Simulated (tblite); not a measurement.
# Run report: C3H13BSi3, frequency calculation

The run: frequency calculation of C3H13BSi3. Method and program: GFN2-xTB harmonic vibrations, gas phase (tblite 0.8.0).

It belongs to a series of runs on one base structure; here: H on Si replaced by BH2.

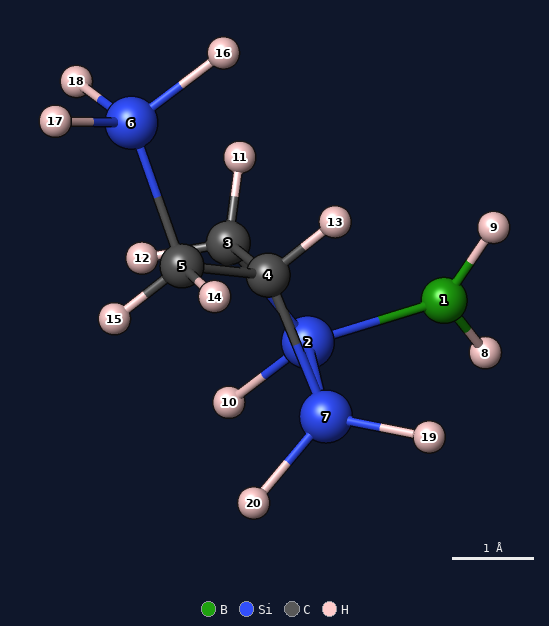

Fig. 1: The structure as given in the input (ball-and-stick view, seen at a tilt; atoms are numbered from 1 in the order of the input). Bond lengths as drawn: B–H 1.17 Å, B–Si 1.92 Å, C–C 1.52 to 1.54 Å, C–H 1.09 to 1.10 Å, C–Si 1.90 to 1.93 Å, H–Si 1.46 to 1.48 Å and Si–Si 2.37 Å.

### Input file
```
{"job": {"kind": "ir", "xc": "GFN2-xTB", "basis": "xTB"}, "charge": 0, "multiplicity": 1}
B     -3.413374     1.028110    -0.489083
Si    -2.221824    -0.178343     0.419868
C     -0.418275     0.375266     0.849479
C      0.362469    -0.142076    -0.379128
C      1.768047    -0.633582    -0.050169
Si     2.914679     0.725720     0.626300
Si    -0.888719    -1.431241    -1.079045
H     -4.556996     0.789657    -0.579024
H     -3.020291     1.967256    -1.068212
H     -2.723033    -1.000914     1.544896
H     -0.260771     1.440532     1.019144
H     -0.065250    -0.136582     1.745769
H      0.452685     0.677310    -1.101963
H      2.217082    -1.057497    -0.953101
H      1.698525    -1.453823     0.669342
H      2.966733     1.828171    -0.338869
H      4.261583     0.179110     0.812665
H      2.436366     1.234465     1.913103
H     -1.008735    -1.389066    -2.542854
H     -0.506050    -2.811795    -0.757906
```

The first line tells a small driver script what to run in tblite; the rest is the geometry in Å.

Machine: 1 CPU thread, shared host.

Command:
```bash
OMP_NUM_THREADS=1 python <driver script> task.json out
```

### Output
```
mode    cm-1     km/mol
  1      46.3      0.05
  2      67.2      0.00
  3      81.3      1.37
  4     121.4      0.29
  5     142.8      0.97
  6     170.8      2.53
  7     197.3      0.30
  8     243.3      0.94
  9     323.1      5.29
 10     350.7      0.40
 11     372.3      1.86
 12     385.4      4.40
 13     486.8     75.49
 14     496.9     32.63
 15     509.8     52.65
 16     536.3     64.04
 17     589.6    259.57
 18     615.5    181.39
 19     654.2      7.94
 20     708.5      4.30
 21     711.7    136.47
 22     731.5     31.51
 23     748.3      3.47
 24     763.1      8.99
 25     772.9     24.47
 26     787.8    230.22
 27     793.9    331.47
 28     805.1    222.10
 29     810.9    170.45
 30     816.3    231.99
 31     980.1     21.60
 32    1054.3      3.29
 33    1105.0      2.75
 34    1135.5     22.81
 35    1193.2     48.41
 36    1210.0      5.09
 37    1227.3      7.13
 38    1267.4      4.11
 39    1318.8      3.70
 40    1483.9      1.12
 41    1497.4      0.10
 42    2091.2    316.92
 43    2182.6    478.64
 44    2200.7    175.33
 45    2241.1    371.86
 46    2245.7    426.86
 47    2260.5    183.77
 48    2626.0    136.21
 49    2654.1    119.78
 50    2901.2     32.41
 51    2937.2     57.59
 52    2956.2     25.82
 53    2968.3     56.31
 54    2985.6     24.72
```

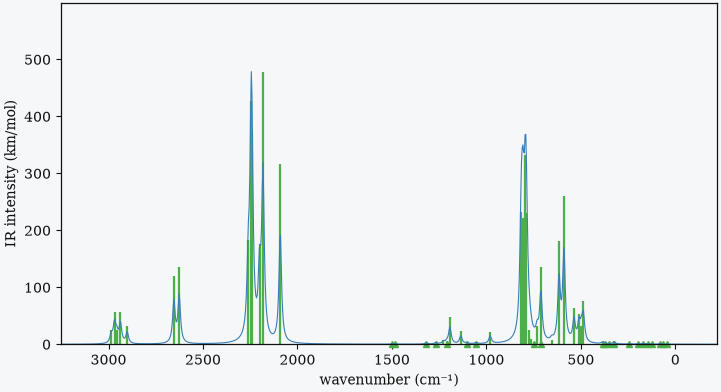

Fig. 2: Harmonic infrared spectrum, unscaled: sticks (degenerate modes added up, dark ones marked on the axis) with a Lorentzian envelope of 16 cm⁻¹ full width, scaled to the tallest stick. 54 modes from 46 to 2986 cm⁻¹, none imaginary. The strongest line is at 2183 cm⁻¹ (479 km/mol).

### Key numbers

```tsv
quantity	value
outcome	converged
total energy	−527.8965 eV
zero-point energy	88.0100 kcal/mol
wall time	1.7 s
peak memory	0.18 GiB
```

Hardware: one thread of Arm Neoverse N1. The machine was shared with other jobs.
